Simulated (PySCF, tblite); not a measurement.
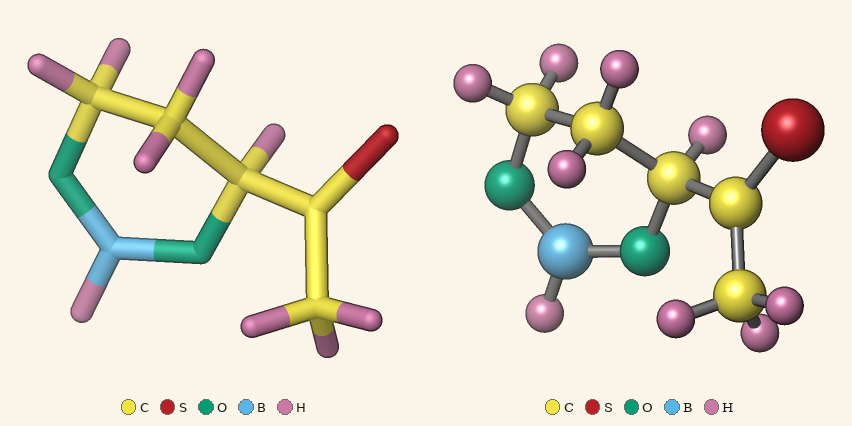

The same structure drawn twice, from different directions.

Computed geometry: GFN2-xTB optimisation. A GFN2-xTB frequency run at this geometry shows a minimum.

Question: Which formula does it have?

Answer: C₅H₉BO₂S, 18 atoms: 5 carbon, 9 hydrogen, 1 boron, 2 oxygen and 1 sulfur.

Question: Give a SMILES string for it.

Answer: CC(=S)[C@@H]1CCOBO1

The parts below concern this one geometry. Atoms keep their numbers from picture to picture.

### Geometry

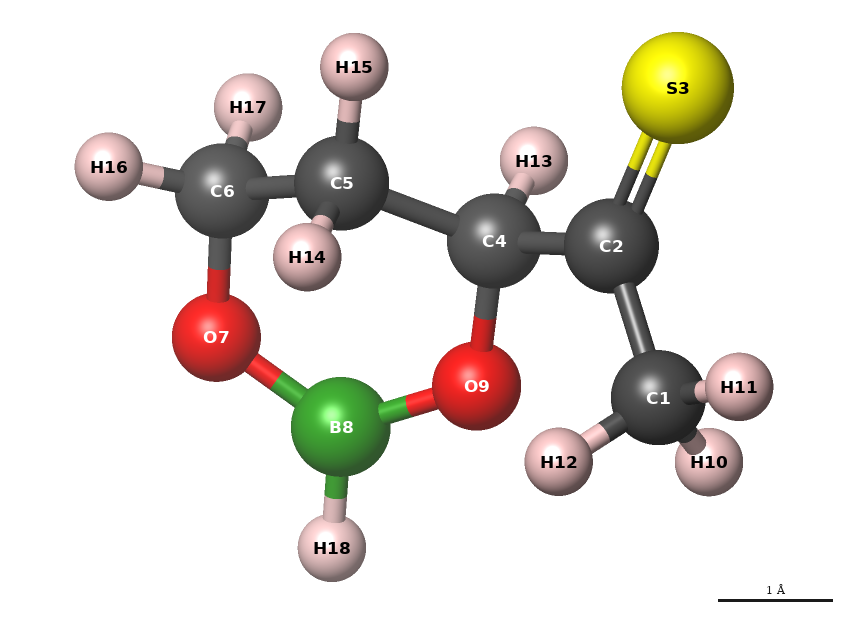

Atoms carry their numbers in the input. A GFN2-xTB frequency run at this geometry shows a minimum.

List the bonds and their lengths. Leave out bonds to hydrogen.

```
 bond  length (Å)   order
C1–C2       1.481  single
C2–S3       1.623  double
C2–C4       1.507  single
C4–C5       1.540  single
C4–O9       1.411  single
C5–C6       1.527  single
C6–O7       1.413  single
O7–B8       1.347  single
B8–O9       1.355  single
```

### Charges

The questions are on ESP-fitted charges. A GFN2-xTB frequency run at this geometry shows a minimum. Method: PBE0/pcSseg-1, gas phase (PySCF 2.14.0).

Question: Which atom carries the highest charge (most positive or least negative)?

Answer: B8 (0.73 e).

Question: And the lowest?

Answer: O7, O9 (−0.56 e).

List the ESP-fitted charges.

```
atom  value (e)
  C1      −0.21
  C2       0.01
  S3      −0.22
  C4       0.48
  C5      −0.46
  C6       0.29
  O7      −0.56
  B8       0.73
  O9      −0.56
 H10       0.12
 H11       0.08
 H12       0.10
 H13       0.02
 H14       0.19
 H15       0.09
 H16       0.05
 H17       0.04
 H18      −0.18
```

### Ring current

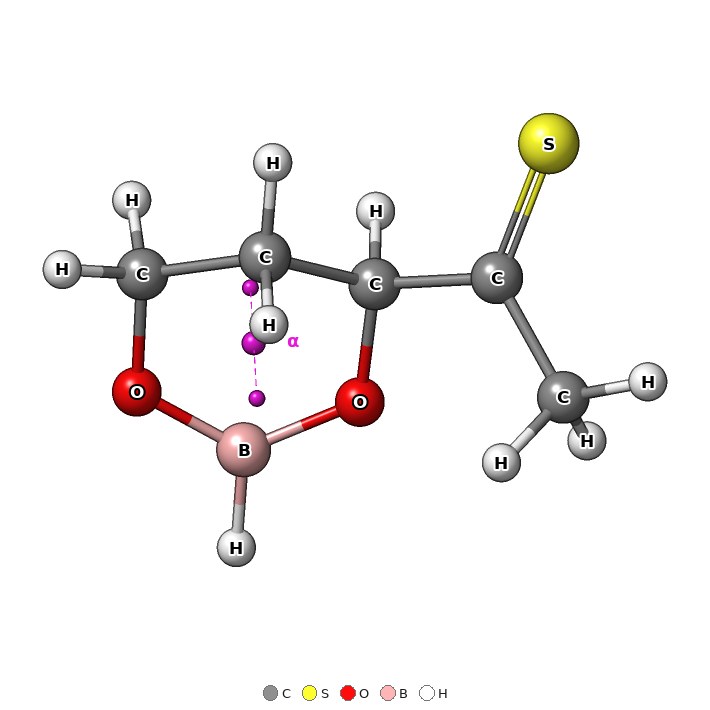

The small points mark where nucleus-independent chemical shifts (NICS) were computed: at the centre of each lettered ring and 1 Å above and below it. A GFN2-xTB frequency run at this geometry shows a minimum. Level of theory: GIAO PBE0/pcSseg-1 NMR shielding, non-relativistic, gas phase (PySCF 2.14.0).

Give NICS(0), NICS(1) and the out-of-plane component NICS(1)zz for each ring (means of the two sides).

| ring | members | NICS(0) | NICS(1) | NICS(1)zz |
| --- | --- | --- | --- | --- |
| α | C3BO2 | −1.8 | −1.6 | 1.0 |

Values in ppm.

Question: What do the values say about the ring currents?

Answer: Ring α: weak, as in a non-aromatic ring. NICS is one index among several.

### Electronic properties

A GFN2-xTB frequency run at this geometry shows a minimum. Properties computed with PBE0/pcSseg-1, gas phase (PySCF 2.14.0).

Predict the main results.

- dipole moment: 1.10 D
- HOMO energy (Kohn–Sham orbital): −6.59 eV
- LUMO energy (Kohn–Sham orbital): −2.18 eV
- HOMO–LUMO gap: 4.42 eV

### NMR shielding

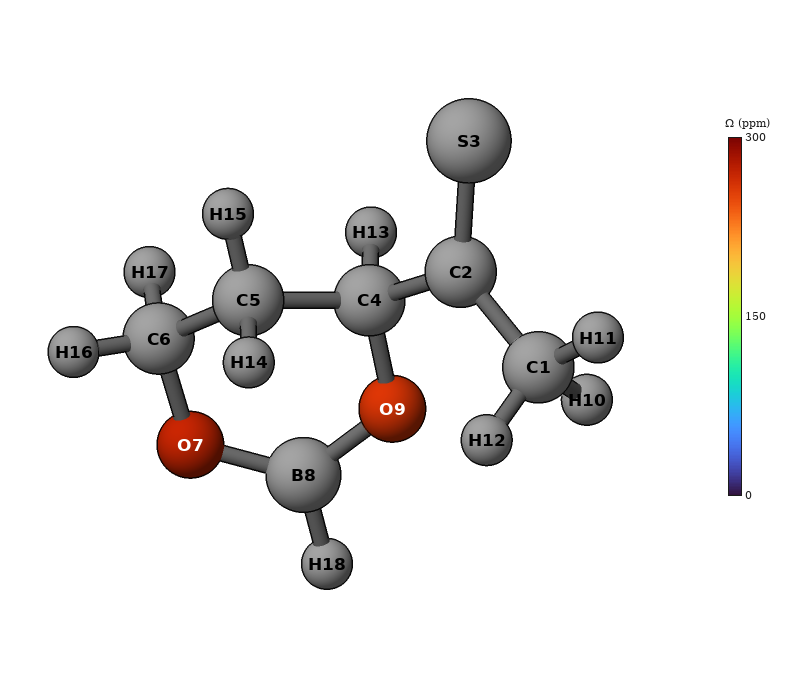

The O atoms are coloured by the span of their shielding tensor. A GFN2-xTB frequency run at this geometry shows a minimum. Properties computed with GIAO PBE0/pcSseg-1 NMR shielding, non-relativistic, gas phase (PySCF 2.14.0). Principal shieldings σ11 ≤ σ22 ≤ σ33, span Ω = σ33 − σ11, skew κ = 3(σiso − σ22)/Ω.

Give the shielding tensors of the O atoms.

```tsv
atom	σ11	σ22	σ33	σiso	Ω	κ
O7	74.9	195.8	344.6	205.1	269.6	0.10
O9	54.4	179.5	313.6	182.5	259.2	0.03
```

Shieldings and span in ppm.

The geometry is semi-empirical. Around B such bond lengths and angles can be off by a tenth of an ångström or more and by several degrees, and values that hang on the shape move with them.

Wall times with 18 atoms in the input: PBE0/pcSseg-1 NMR shielding in PySCF, 94 s, on one thread of Arm Neoverse N1. The hosts were shared with other jobs, which can slow a run.
